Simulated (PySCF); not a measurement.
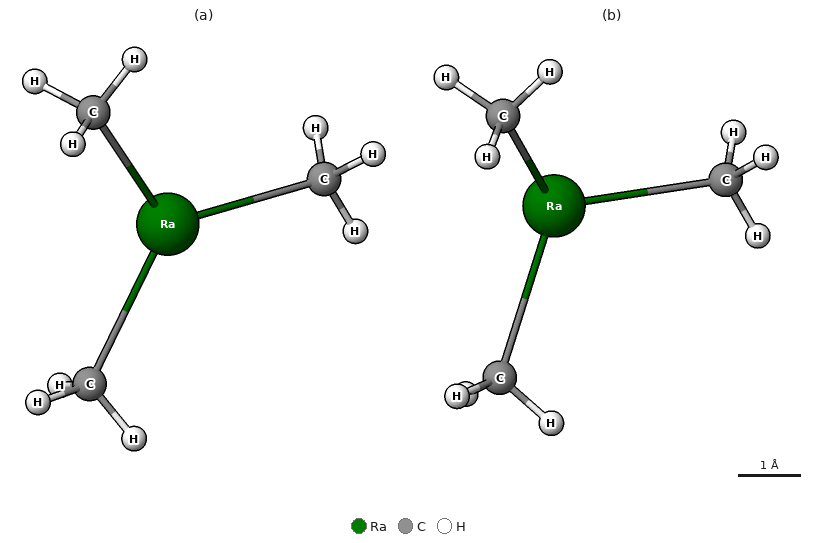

The structure of C$_{3}$H$_{9}$Ra (charge −1) before (left) and after (right) a relaxation, at one scale.

A ball-and-stick model, seen at a tilt.

The start is a saddle point found before, displaced along its imaginary mode.

Computed with PySCF, RKS PBE0, Ra CRENBL with ECP78, C def2-SVP, H def2-SVP; non-relativistic Hamiltonian with scalar-relativistic core potentials; density fitting.

Input file:
```
mol = gto.M(atom='''
Ra     0.00000     0.00000    -0.00596
C      2.93412    -0.00833     0.03137
H      3.37986     0.31246    -0.96684
H      3.39394     0.70627     0.78878
H      3.40621    -1.01758     0.25000
C     -1.45985     2.54519     0.03137
H     -1.96053     2.77081    -0.96684
H     -2.30862     2.58610     0.78878
H     -0.82186     3.45866     0.25000
C     -1.47427    -2.53686     0.03137
H     -1.41933    -3.08328    -0.96684
H     -1.08532    -3.29237     0.78878
H     -2.58436    -2.44108     0.25000''',
    basis={'Ra': 'CRENBL', 'C': 'def2-SVP', 'H': 'def2-SVP'},
    ecp={'Ra': 'CRENBL'},
    charge=-1, spin=0)
mf = dft.RKS(mol, xc='PBE0')
mf.grids.atom_grid = (50, 194)  # f atoms: at least (60, 302), unpruned
mf = mf.density_fit()  # Ra AutoAux, C def2-universal-JKFIT, H def2-universal-JKFIT
mf.conv_tol = 1e-08; mf.max_cycle = 55
mf.kernel(dm0)
# quasi-Newton relaxation in Cartesian coordinates to a largest gradient under 0.00045 Eh/bohr, steps kept in the point group
```

Command:
```bash
OMP_NUM_THREADS=2 python run.py
```

**Summarise the run.**

The energy falls by 2.05 kcal/mol in 18 geometry steps. The largest force component goes from 0.63 to 0.013 eV/Å. The forces were under the threshold at step 2 (counted from 0), but the run went on from there. Ra1 moves most after the best rigid fit: 0.68 Å. Largest moves by element: Ra 0.68 Å, H 0.29 Å, C 0.11 Å. Among the contacts that change: C10–H12 1.138 → 1.113 Å, C10–H11 1.139 → 1.116 Å, Ra1–C10 2.934 → 2.912 Å. Bond angles that change, for instance: C2–Ra1–C6 120.0° → 114.6°.

Limits of the set-up: the basis has no diffuse functions, which an anion needs.

Run time: the PySCF run behind this (13 atoms in its input) took 1.8 min of wall time on 2 threads of Intel Xeon Platinum 8488C (Sapphire Rapids). The host was shared, so the time is rough.
